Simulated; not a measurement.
# SnPt (model cell, started as CsCl type): a soft mode frozen in, part 2 of 2

Wanted: the energy along a soft mode of SnPt (model cell, started as CsCl type) and the structure at the end.

DFT PBE, scalar-relativistic, plane waves, PAW.

So far, highest frequency on the path or at a solved wavevector (cm⁻¹): step 2 (the dispersion) 156. Also lowest frequency on the path (cm⁻¹): step 2 -45.0.

The structure was built from a prototype and need not be the compound's stable phase.

### 5. Energy along the mode, all amplitudes (two of the runs are shown above)

An imaginary frequency means negative curvature, so the energy should fall and then rise again as anharmonic terms take over.

Numbers from this step:

* depth at the lowest point sampled: 4.553 meV/atom
* largest atomic shift at that point: 0.14 Å

The energy from the parent by largest atomic shift:

```
largest atomic shift (Å)  energy from the parent (meV/atom)
                   0.000                                  0
                   0.040                             -0.706
                   0.080                              -2.29
                   0.140                              -4.55
                   0.220                              -2.47
                   0.320                               22.5
```

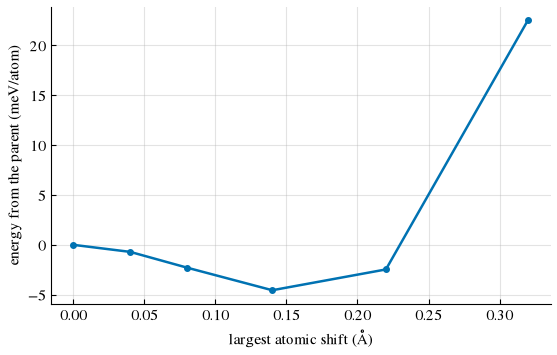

Energy from the parent, plotted against largest atomic shift.

Displacement at unit largest shift by atom:

```
atom  x (Å)  y (Å)  z (Å)  size
 Pt1   0.00   0.00   1.00  1.00
 Pt2   0.00   0.00  -1.00  1.00
 Sn3   0.00   0.51   0.00  0.51
 Sn4   0.00  -0.51   0.00  0.51
```

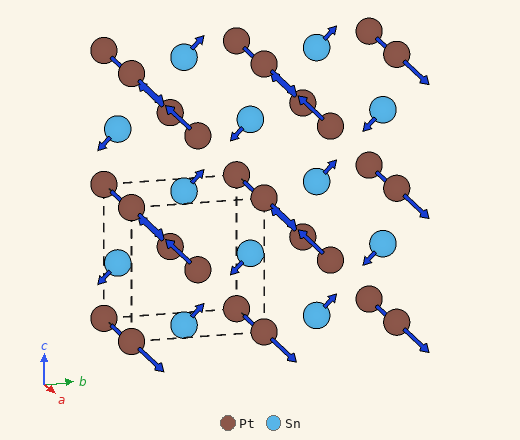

Displacement at unit largest shift as arrows, the longest 1 Å. 1×2×2 cells are drawn. Some periodic images of atoms are drawn too.

The lowest of the steps tried is at 0.14 Å, 4.55 meV/atom below the parent; the bottom of the well need not coincide with a step.

### 6. Relaxation from the frozen mode

Starting from the lowest point found, all atoms and the cell are let go, so that strain and other modes of the same symmetry can join in.

Contents of input.yaml:

```yaml
crystal:
  lattice:
    - [-3.3808514485, 0.0, 0.0]
    - [0.0, -3.3808514485, -3.3808514485]
    - [0.0, -3.3808514485, 3.3808514485]
  atoms:
    - { symbol: Pt, position: [0.0, 0.4792951565, 0.5207048435] }
    - { symbol: Pt, position: [0.0, 1.0207048435, 0.9792951565] }
    - { symbol: Sn, position: [0.5, -0.0106224515, 0.4893775485] }
    - { symbol: Sn, position: [0.5, 0.5106224515, 0.0106224515] }
kpoints:
  mp_grid: { grid: [12, 8, 8] }
hamiltonian:
  xc: pbe
scf:
  occupations: { method: methfessel_paxton, width: 0.15 }
output:
  forces: true
  stress: true
  eigenvalues: true
relax:
  adjacent_minimum: "off"
  f_tol: 0.002
  max_steps: 120
  cell: { stress_tol: 0.03 }
```

Run with:

```bash
$ dft run input.yaml --threads 4 --pin off --max-ram 7168MiB --backend cpu --events-out ev --progress --plain --runs-dir out
```

Numbers of over 12 decimals in the logs are rounded to 6 here.

What it wrote:

```text
[...]
Crystal: 4 atoms, lattice volume = 77.287 Å³
Basis set: ecut = 420 eV, 1507 PW (Γ), exchange–correlation on 48×64×64 points (8 copies of the dense FFT grid, shifted against one another)
Bands: 39, of which v1, the nominal top of the filled ones, is band 32 counted from 1 (31 counted from 0)
Symmetry: 8 space group operations
[...]
k-points: 147 of 768
[...]
SCF iter   1: F=—  HF=-37095.312226 eV  |F-HF|=—  |Δ(HF+E_count)|=         —  Δρ=2.86e-3  dr2=5.17e-3  ethr=1.77e-3  ⟨swp⟩=6.7  Hψ=22839  notcnv=0  defer=1
[...]
SCF iter   6: F=-37095.312356 eV  HF=-37095.312356 eV  |F-HF|=4.54e-9  |Δ(HF+E_count)|=   3.18e-8  S|Δr|=    0.00e0  Δρ=4.59e-6  dr2=1.73e-8  ethr=1.56e-10  ⟨swp⟩=8.4  Hψ=25033  notcnv=0
SCF 1 converged in 6 iterations: F = -37095.312356 eV  dr2 = 1.73e-8
[...]
relax step   1: F+E_penalty+E_count = -37095.31235578 eV  Δ(F+E_penalty+E_count) = +0.000e0 eV  max|allowed force component| = 2.915e-2 eV/Å  Δτ_max = 0.0000 Å  P = +0.320 GPa  Ω = 77.287 Å³  (6 SCF iters, dr2 threshold 1.00e-7 eV, accepted)
Crystal: 4 atoms, lattice volume = 77.852 Å³
Basis set: ecut = 420 eV, 1503 PW (Γ), exchange–correlation on 48×64×64 points (8 copies of the dense FFT grid, shifted against one another)
[...]
SCF iter   5: F=-37095.320162 eV  HF=-37095.320162 eV  |F-HF|=3.54e-8  |Δ(HF+E_count)|=   3.23e-8  S|Δr|=    0.00e0  Δρ=1.86e-5  dr2=2.70e-7  ethr=6.25e-10  ⟨swp⟩=3.9  Hψ=22358  notcnv=0
SCF 2 converged in 5 iterations: F = -37095.320162 eV  dr2 = 2.70e-7
relax step   2: F+E_penalty+E_count = -37095.32016242 eV  Δ(F+E_penalty+E_count) = -7.807e-3 eV  max|allowed force component| = 5.180e-2 eV/Å  Δτ_max = 0.0244 Å  P = -0.519 GPa  Ω = 77.852 Å³  energy of the carried Pulay correction = -2.651e-4 eV  (5 SCF iters, dr2 threshold 4.00e-7 eV, accepted)
Crystal: 4 atoms, lattice volume = 77.410 Å³
Basis set: ecut = 420 eV, 1511 PW (Γ), exchange–correlation on 48×64×64 points (8 copies of the dense FFT grid, shifted against one another)
[...]
SCF iter   5: F=-37095.322757 eV  HF=-37095.322758 eV  |F-HF|=8.25e-8  |Δ(HF+E_count)|=   1.40e-7  S|Δr|=    0.00e0  Δρ=1.33e-5  dr2=1.59e-7  ethr=6.25e-10  ⟨swp⟩=5.9  Hψ=23100  notcnv=0
SCF 3 converged in 5 iterations: F = -37095.322757 eV  dr2 = 1.59e-7
relax step   3: F+E_penalty+E_count = -37095.32275749 eV  Δ(F+E_penalty+E_count) = -2.595e-3 eV  max|allowed force component| = 1.668e-2 eV/Å  Δτ_max = 0.0223 Å  P = +0.205 GPa  Ω = 77.410 Å³  energy of the carried Pulay correction = -5.784e-5 eV  (5 SCF iters, dr2 threshold 4.00e-7 eV, accepted)
[...]
relax step   4: F+E_penalty+E_count = -37095.32314164 eV  Δ(F+E_penalty+E_count) = -3.841e-4 eV  max|allowed force component| = 2.905e-2 eV/Å  Δτ_max = 0.0093 Å  P = -0.108 GPa  Ω = 77.619 Å³  energy of the carried Pulay correction = -1.557e-4 eV  (5 SCF iters, dr2 threshold 3.40e-7 eV, accepted)
[...]
relax step   5: F+E_penalty+E_count = -37095.32337077 eV  Δ(F+E_penalty+E_count) = -2.291e-4 eV  max|allowed force component| = 9.112e-4 eV/Å  Δτ_max = 0.0051 Å  P = +0.008 GPa  Ω = 77.523 Å³  energy of the carried Pulay correction = -1.111e-4 eV  (5 SCF iters, dr2 threshold 5.34e-8 eV, accepted)
Basis set: ecut = 420 eV, 1511 PW (Γ), exchange–correlation on 48×72×72 points (8 copies of the dense FFT grid, shifted against one another)
[...]
SCF iter   6: F=-37095.323525 eV  HF=-37095.323525 eV  |F-HF|=0.00e0  |Δ(HF+E_count)|=  2.18e-11  S|Δr|=    0.00e0  Δρ=3.73e-8  dr2=7.59e-13  ethr=1.00e-12  ⟨swp⟩=6.0  Hψ=23115  notcnv=0
SCF 6 converged in 6 iterations: F = -37095.323525 eV  dr2 = 7.59e-13
relax step   6: F+E_penalty+E_count = -37095.32352529 eV  Δ(F+E_penalty+E_count) = -1.545e-4 eV  max|allowed force component| = 9.343e-4 eV/Å  Δτ_max = 0.0000 Å  P = +0.007 GPa  Ω = 77.523 Å³  stress off target by 1.01e-2 GPa  SCF on the basis re-selected at this cell (its energy is not comparable with the rows above)  (6 SCF iters)
basis re-selected at this cell: Δ(F+E_penalty+E_count) = -1.545e-4 eV, ΔP = -0.001 GPa vs the last step (what re-selecting the basis moved, of the pressure what is left beyond the Pulay correction that the steps carried, after the strain that the cell walked since its last selection, with what the two solves' SCF thresholds leave and, on support functions, any second-order correction that the steps lacked; it is no measure of the basis error at this ecutwfc). The dense FFT grid was sized anew with the basis: this SCF ran on 24×36×36 points, the steps before it on 24×32×32, so part of this shift can come from that change (see relax.cell in the input reference). [rest of the remark cut]
SCF converged after 6 iterations
[...]
Free energy (F): -37095.323525 eV
[...]
Internal energy: -37095.324736 eV  (E = F + TS)
E sigma→0 (E₀):  -37095.323828 eV
Entropy (-TS):   0.001211 eV (0.303 meV/atom)
Fermi energy:    17.025392 eV
Step filling:    the computed levels leave a gap of 0.0003 eV = 0.0 smearing widths at the electron count; against every level under it full and every level over it empty, smearing changes F+E_penalty+E_count by +0.467 meV and its σ→0 estimate by +0.164 meV
[...]
--- Forces (eV/Å), atoms counted from 1 ---
  atom   1  Pt     0.00000000     0.00000000    -0.00070410
  atom   2  Pt     0.00000000     0.00000000     0.00070410
  atom   3  Sn     0.00000000     0.00093433     0.00000000
  atom   4  Sn     0.00000000    -0.00093433     0.00000000
  max |Σ_I F_I| component: 0.00e0 eV/Å
--- Stress (GPa, compression-positive) ---
        0.005702       0.000000       0.000000
        0.000000       0.004371       0.000000
        0.000000       0.000000       0.010092
  P = ⅓ Tr σ = 0.0067 GPa (0.067 kbar)
--- Band table (eV; the first three rows and the last of 147) ---
  k-point 0: bands = [... 28 lower, 14.9098, 14.9300, 15.2269, 16.9257, 17.0108, 18.8222, 19.3786, 19.7227, ... 3 higher]
  k-point 1: bands = [... 28 lower, 14.7616, 14.8699, 15.3319, 16.9423, 17.6187, 18.4040, 19.0445, 19.9639, ... 3 higher]
  k-point 2: bands = [... 28 lower, 14.5513, 14.8114, 15.6110, 16.8664, 17.7639, 18.4243, 19.3280, 20.6095, ... 3 higher]
  k-point 146: bands = [... 28 lower, 14.2881, 14.5376, 15.6134, 15.6485, 16.9713, 17.1778, 17.4317, 17.4888, ... 3 higher]
--- Relaxed structure (5 steps of the walk, 5 accepted, 1 SCFs on fresh bases) ---
  F+E_penalty+E_count = -37095.32352529 eV   max|allowed force component| = 9.343e-4 eV/Å   (the final SCF, on the basis selected at the relaxed cell)
  cell:  # Å, volume = 77.5234 Å³
    - [-3.298296, 0.0, 0.0]
    - [0.0, -3.431219, -3.425035]
    - [0.0, -3.431219, 3.425035]
  atoms:
    - { symbol: Pt, position: [0.0, 0.473540, 0.526460] }
    - { symbol: Pt, position: [0.0, 1.026460, 0.973540] }
    - { symbol: Sn, position: [0.5, -0.014665, 0.485335] }
    - { symbol: Sn, position: [0.5, 0.514665, 0.014665] }
```

Run time: 40 s. Hardware: 4 threads of Intel Xeon Platinum 8259CL at 2.50GHz (Skylake/Cascade Lake), shared host; peak memory 0.7 GiB.

The steps of the relaxation:

```
step  energy less that of the first step (eV)  largest force component (eV/Å)  pressure (GPa)  volume (Å³)
   1                                   0.0000                          0.0291            0.32        77.29
   2                                  -0.0078                          0.0518           -0.52        77.85
   3                                  -0.0104                          0.0167            0.20        77.41
   4                                  -0.0108                          0.0290           -0.11        77.62
   5                                  -0.0110                          0.0009            0.01        77.52
  6*                                  -0.0112                          0.0009            0.01        77.52
```

Relaxation steps marked * repeat the geometry before them on a plane-wave basis chosen anew for their cell, so energy and pressure can jump there.

Forces are held to the 8 operations that the run works with; a distortion that breaks them can't arise in this run.

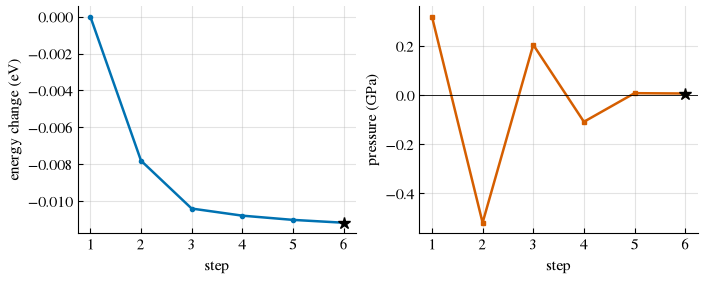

Energy and pressure along the relaxation. Stars mark steps on a basis chosen anew.

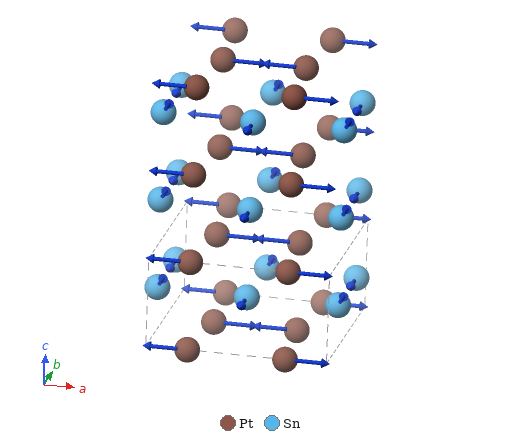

Displacements in the relaxation, exaggerated, measured against the changing cell; the longest in the cell stands for 0.04 Å. 1×1×3 conventional cells are drawn. Some periodic images of atoms are drawn too.

```
conventional cell, symmetrised  before  after  change
                         a (Å)   6.762  6.850  +1.3 %
                         b (Å)   6.762  6.862  +1.5 %
                         c (Å)   3.381  3.298  -2.4 %
              volume (Å³/atom)   19.32  19.38  +0.3 %
```

The atoms that moved most (Å, as changes of fractional coordinates times the final cell):

```
atom     dx      dy      dz  length
 Pt1  0.000   0.000   0.039   0.039
 Pt2  0.000   0.000  -0.039   0.039
 Sn4  0.000  -0.028   0.000   0.028
 Sn3  0.000   0.028   0.000   0.028
```

Numbers from this step:

| Item | Value |
| --- | --- |
| pressure | 0.006722 GPa |
| volume per atom | 19.38 Å³ |

The distorted start has space group Cmmm; the relaxation ends in Cmmm.

### 7. Modes of the new phase, k-mesh 12×8×8

A relaxed structure may still be a saddle point, so its zone-centre modes are computed. No field response is asked, since the mesh shows no gap.

input.yaml, the sections that differ from step 6:

```yaml
crystal:
  lattice:
    - [-3.2982958473, 0.0, 0.0]
    - [0.0, -3.4312187919, -3.4250353772]
    - [0.0, -3.4312187919, 3.4250353772]
  atoms:
    - { symbol: Pt, position: [0.0, 0.4735396533, 0.5264603467] }
    - { symbol: Pt, position: [0.0, 1.0264603467, 0.9735396533] }
    - { symbol: Sn, position: [0.5, -0.0146654938, 0.4853345062] }
    - { symbol: Sn, position: [0.5, 0.5146654938, 0.0146654938] }
output:
  eigenvalues: true
phonons:
  method: dfpt
# kpoints, hamiltonian, scf: as in step 6
# relax: removed
```

What it wrote:

```text
zone centre: on kpoints.mp_grid the ground state, and the responses unless they are solved on pairs of k-points, stand on 238 of the mesh's 768 k-points, reduced under 2 symmetry operations, with k and −k counted as one. Each operation leaves every solved displacement unchanged or reverses it
[...]
Crystal: 4 atoms, lattice volume = 77.523 Å³
Basis set: ecut = 420 eV, 1511 PW (Γ), exchange–correlation on 48×72×72 points (8 copies of the dense FFT grid, shifted against one another)
Bands: 39, of which v1, the nominal top of the filled ones, is band 32 counted from 1 (31 counted from 0)
Symmetry: 8 space group operations
k-points: 238 of 768 (irreducible under 2 space group operations, time reversal used)
[...]
SCF iter   1: F=—  HF=-37095.322940 eV  |F-HF|=—  |Δ(HF+E_count)|=         —  Δρ=2.66e-3  dr2=3.72e-3  ethr=1.77e-3  ⟨swp⟩=6.7  Hψ=37103  notcnv=0  defer=2
[...]
SCF iter  10: F=-37095.323525 eV  HF=-37095.323525 eV  |F-HF|=0.00e0  |Δ(HF+E_count)|=  7.28e-12  S|Δr|=    0.00e0  Δρ=3.02e-8  dr2=6.96e-13  ethr=1.00e-12  ⟨swp⟩=9.2  Hψ=45175  notcnv=0
SCF 1 converged in 10 iterations: F = -37095.323525 eV  dr2 = 6.96e-13
[...]
DFPT response loops at Γ: preconditioner auto → Kerker (q_TF=auto, 2.643 Å⁻¹) (partly filled bands, converged f_vac=0.000); β = 1.00, the filter's whole step (`scf.mixing.beta` (0.50) is not read by the response loops under this deck's `scf.mixing.preconditioner`; to damp them name `kerker` or `kerker_dos`, under which they read `scf.mixing.beta`, and type it under 1.00, their step now; both keys bind the ground state too); Broyden in place of MSR1
SCF converged after 10 iterations
[...]
Free energy (F): -37095.323525 eV
[...]
Internal energy: -37095.324736 eV  (E = F + TS)
E sigma→0 (E₀):  -37095.323828 eV
Entropy (-TS):   0.001211 eV (0.303 meV/atom)
Fermi energy:    17.025392 eV
[...]
--- Band table (eV; the first three rows and the last of 238) ---
  k-point 0: bands = [... 28 lower, 14.9098, 14.9300, 15.2269, 16.9257, 17.0108, 18.8222, 19.3786, 19.7227, ... 3 higher]
  k-point 1: bands = [... 28 lower, 14.7616, 14.8699, 15.3319, 16.9423, 17.6187, 18.4040, 19.0445, 19.9639, ... 3 higher]
  k-point 2: bands = [... 28 lower, 14.5513, 14.8114, 15.6110, 16.8664, 17.7639, 18.4243, 19.3280, 20.6095, ... 3 higher]
  k-point 237: bands = [... 28 lower, 14.2881, 14.5376, 15.6134, 15.6485, 16.9713, 17.1778, 17.4317, 17.4888, ... 3 higher]
--- Phonons (Γ-DFPT): 6 representative perturbations + reference, on 238 of 768 k-points (Σ response iterations 18) ---
  k mesh reduced under 2 symmetry operations, with k and −k counted as one. Each operation leaves every solved displacement unchanged or reverses it
  ASR residual: 5.922e-5 → 0.000e0 eV/Å²; symmetrization residual: 5.299e-5 eV/Å²
  ASR residual per site (eV/Å²): 5.92e-5 5.92e-5 5.54e-5 5.54e-5
  Γ frequencies (cm⁻¹): -48.10 0.00 0.00 0.00 9.88 48.59 55.53 67.84 74.20 74.56 124.52 131.84
  non-analytic LO–TO correction: not included (Born effective charges unavailable; polar crystals: no LO–TO splitting at Γ)
```

It took 2.3 min on 4 threads; peak memory 2.4 GiB; 7.1 min of CPU time.

Numbers from this step:

```
sum-rule residual before enforcement                    : 5.92e-5 eV/Å²
point group                                             : mmm
highest optical mode at the zone centre (no LO-TO term) : 131.8 cm⁻¹
lowest optical zone-centre mode                         : -48.1 cm⁻¹
```

Patterns of degenerate modes are one choice out of their space. Modes at Γ, with each element's share of the kinetic energy (negative means imaginary):

```
mode  frequency (cm⁻¹)  symmetry  Pt %  Sn %
   1             -48.1       B1g    84    16
   2               0.0  acoustic    62    38
   3               0.0  acoustic    62    38
   4               0.0  acoustic    62    38
   5               9.9       B2g   100     0
   6              48.6       B3g     0   100
   7              55.5        Ag    85    15
   8              67.8       B1u    38    62
   9              74.2       B3u    38    62
  10              74.6       B2u    38    62
  11             124.5       B1g    16    84
  12             131.8        Ag    15    85
```

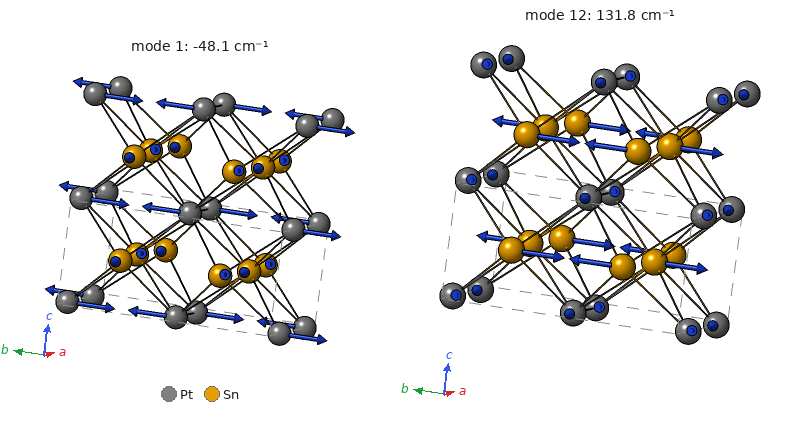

Displacement patterns of modes 1 and 12 at Γ; arrows are exaggerated. 1×1×2 conventional cells are drawn. Some periodic images of atoms are drawn too.

Before it was imposed, the acoustic sum rule was missed by 5.9e-5 eV/Å². Small misses are needed for a sound result but don't prove that mesh and cutoff are converged. The lowest optical mode is imaginary, 48.1i cm⁻¹, so the energy falls along it.

### 8. Summary of results

```json
{
 "unstable mode of the parent": "q = (0, -0.5, -0.5), 45i cm⁻¹",
 "depth at the lowest point sampled": "4.55 meV/atom",
 "largest atomic shift at that point": "0.14 Å",
 "space group reached (within 0.01 Å)": "Cmmm",
 "energy gained over the parent (first relaxation, on the mesh of the frozen mode)": "7.53 meV/atom",
 "volume per atom, phase reached": "19.4 Å³",
 "lowest optical zone-centre mode, phase reached": "-48.1 cm⁻¹",
 "highest optical mode at the zone centre (no LO-TO term), phase reached": "132 cm⁻¹"
}
```

What this shows: Along this mode the structure falls into Cmmm, 7.53 meV/atom below the parent. At the parent's cell the well is 4.553 meV/atom deep on the steps tried, with its lowest point at a shift of 0.14 Å. Relaxing atoms and cell changes the gain by +2.98 meV/atom against the lowest step (energies at zero smearing). The new phase still has an imaginary mode at the zone centre of its cell, so it is a saddle point on the way to a lower structure. Of the 4 patterns followed to their end from this parent, this one ends 27.4 meV/atom above the lowest, Cmcm. Each path keeps the symmetry of its pattern, so a lower phase may lie along a pattern not tried. With no gap, or one that is small against the smearing, the frequencies hang on the k mesh and the smearing, most of all near Kohn anomalies. Spin-orbit coupling is left out, which can matter for the heavy elements here. The starting cell was built on a prototype and not taken from a measurement, so the phase need not exist.

[Logs are printed without paths, hosts, clocks, repeated set-up lines and the standing remarks that a program may print on its own settings, such as how far it seeks lower states.]

[Hosts, paths, dates, database ids (printed as entryN), source tags and the programs' standing remarks are cut or masked in the printed files.]
